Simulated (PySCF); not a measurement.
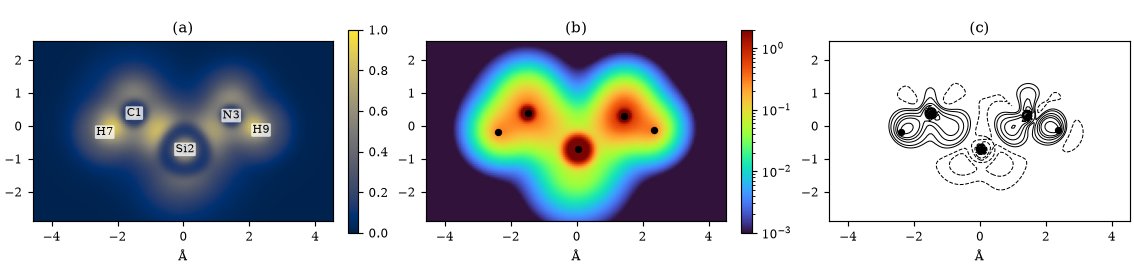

Figure 1: CH$_{9}$N$_{3}$Si, SMILES `C[Si](N)(N)N`. Three fields in the plane of C1, Si2, N3, H7 and H9. (c): solid lines positive, dashed lines negative.

Method: PBE0/def2-SVP; geometry: GFN2-xTB; program: PySCF. No frequency check shows the geometry to be a minimum.

Geometry (Å), atoms numbered from 1:

```
C1       1.8521    0.0000    0.0209
Si2     -0.0382    0.0008    0.0005
N3      -0.5982   -0.4936    1.5693
N4      -0.5686    1.6122   -0.3694
N5      -0.5548   -1.1199   -1.2234
H6       2.2402   -1.0077    0.1222
H7       2.2554    0.4293   -0.8801
H8       2.2283    0.5789    0.8653
H9      -1.5903   -0.4716    1.7447
H10     -0.2172   -1.3444    1.9500
H11     -1.5560    1.7660   -0.4993
H12     -0.1906    2.3622    0.1861
H13     -0.1538   -1.0189   -2.1416
H14     -1.5427   -1.2964   -1.3149
```

### The panels show, in some order, the electron density, deformation density and localised orbital locator (LOL). Which is which?

(a) is the localised orbital locator (LOL): it runs from 0 to 1, peaks where electrons are localised, as in bonds, and fades smoothly outside. (b) is the electron density: it is positive everywhere and peaks at the nuclei. (c) is the deformation density: it has both signs, with gains where valence electrons gather and losses around them.

Time and hardware: the PySCF run behind this (14 atoms in its input) took 14 s (wall time) on one thread of Arm Neoverse V2. The host was shared, so the time is rough.
